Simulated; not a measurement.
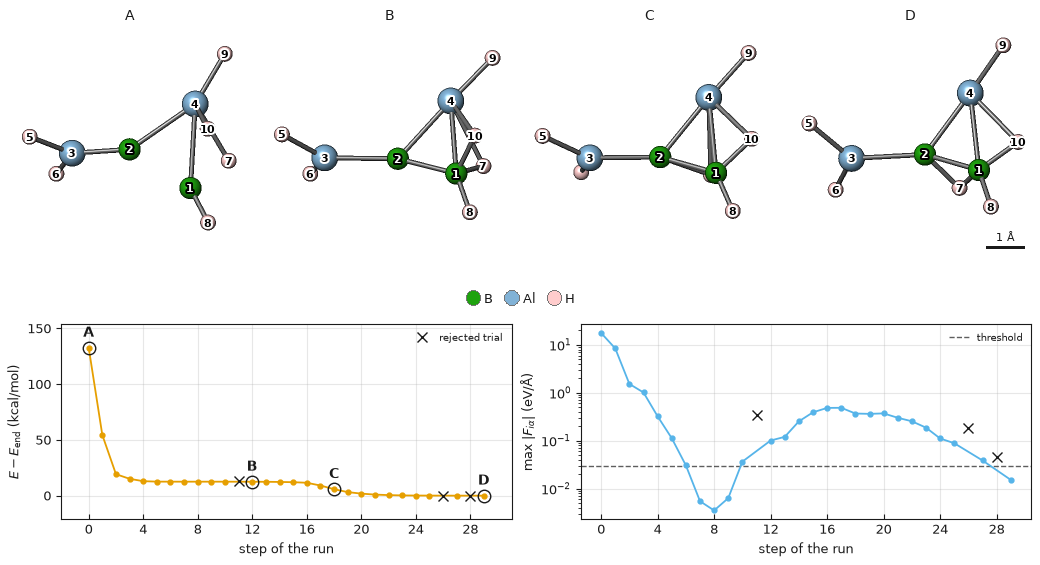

Frames of a relaxation of Al2B2H6, marked on the history of the run. The picture is a ball-and-stick view, seen at a tilt.

These are results of an electronic-structure code, RKS PBE-D4/def2-SVP, not measurements.

The input:
```yaml
crystal:
  periodic: [false, false, false]
  atoms:
    - {symbol: B, position_ang: [1.190423, -0.831718, -0.588840]}
    - {symbol: B, position_ang: [-0.716907, -0.113474, -0.032345]}
    - {symbol: Al, position_ang: [-2.269972, -0.364230, -0.146394]}
    - {symbol: Al, position_ang: [0.796673, 1.148783, 0.726421]}
    - {symbol: H, position_ang: [-3.032581, -1.201076, 0.867764]}
    - {symbol: H, position_ang: [-3.085997, 0.221109, -1.287395]}
    - {symbol: H, position_ang: [1.628888, 0.875750, -0.821038]}
    - {symbol: H, position_ang: [1.884857, -1.583756, -1.112958]}
    - {symbol: H, position_ang: [1.293150, 2.411386, 1.530613]}
    - {symbol: H, position_ang: [1.724233, -0.336155, 1.032727]}
basis:
  gaussian: {orbitals: def2-SVP}
hamiltonian: {xc: pbe, dispersion: d4}
relax: {f_tol: 0.03, max_steps: 250}
```

Run as
```bash
dft run in.yaml --threads 2 --pin off --events-out ev --progress --plain --max-ram 4352MiB
```

Q: What happens along the run?

A: H7 moves most after the best rigid fit: 1.49 Å. By element the largest moves are H 1.49 Å, B 0.53 Å, Al 0.34 Å. Among the contacts that change: B2–H7 2.665 → 1.357 Å, Al4–H7 1.778 → 2.561 Å, B1–H10 1.778 → 1.284 Å, B2–Al3 1.577 → 2.057 Å. New bonds form: B1–B2 (2.11 → 1.65 Å). Bonds break: Al4–H7 (1.78 → 2.56 Å). Among the angles between lasting bonds that change: B1–Al4–H9 152.2° → 126.0°, H9–Al4–H10 114.6° → 95.1°, Al3–B2–Al4 145.8° → 126.5°. Among other motions, torsion angles change about B2–Al3 by about 25°. After 26 accepted moves (29 points after the start) the energy has fallen by 132.7 kcal/mol. The largest force component goes from 18 to 0.015 eV/Å. The line search rejected the trial steps at points 11, 26, 28 of the run, counted from 0. The forces were under the threshold at step 7 (counted from 0), but the run went on from there. From step 0 to 12: B1 moves most (0.42 Å), energy −120.2 kcal/mol. From step 12 to 18: H7 moves most (0.91 Å), energy −6.67 kcal/mol. From step 18 to 29: H9 moves most (0.67 Å), energy −5.82 kcal/mol.

| step | E − E(0), kcal/mol | largest force component, eV/Å | note |
| --- | --- | --- | --- |
| 0 | 0.00 | 17.7007 |  |
| 1 | -78.28 | 8.4207 |  |
| 2 | -113.38 | 1.5297 |  |
| 3 | -117.54 | 1.0142 |  |
| 4 | -119.66 | 0.3221 |  |
| 5 | -120.07 | 0.1125 |  |
| 6 | -120.10 | 0.0305 |  |
| 7 | -120.11 | 0.0055 |  |
| 8 | -120.11 | 0.0035 |  |
| 9 | -120.11 | 0.0063 |  |
| 10 | -120.12 | 0.0366 |  |
| 11 | -119.90 | 0.3385 | rejected |
| 12 | -120.18 | 0.1009 |  |
| 13 | -120.21 | 0.1204 |  |
| 14 | -120.35 | 0.2535 |  |
| 15 | -120.57 | 0.3918 |  |
| 16 | -121.09 | 0.4835 |  |
| 17 | -123.56 | 0.4861 |  |
| 18 | -126.84 | 0.3691 |  |
| 19 | -129.47 | 0.3632 |  |
| 20 | -130.82 | 0.3714 |  |
| 21 | -131.69 | 0.3010 |  |
| 22 | -132.15 | 0.2543 |  |
| 23 | -132.44 | 0.1873 |  |
| 24 | -132.55 | 0.1113 |  |
| 25 | -132.59 | 0.0886 |  |
| 26 | -132.54 | 0.1843 | rejected |
| 27 | -132.65 | 0.0387 |  |
| 28 | -132.65 | 0.0456 | rejected |
| 29 | -132.66 | 0.0152 |  |

The run behind this (10 atoms in its input) needed 47 s (wall time) on 2 threads of Arm Neoverse V1. The host was shared, so the time is rough. The program was a development build.
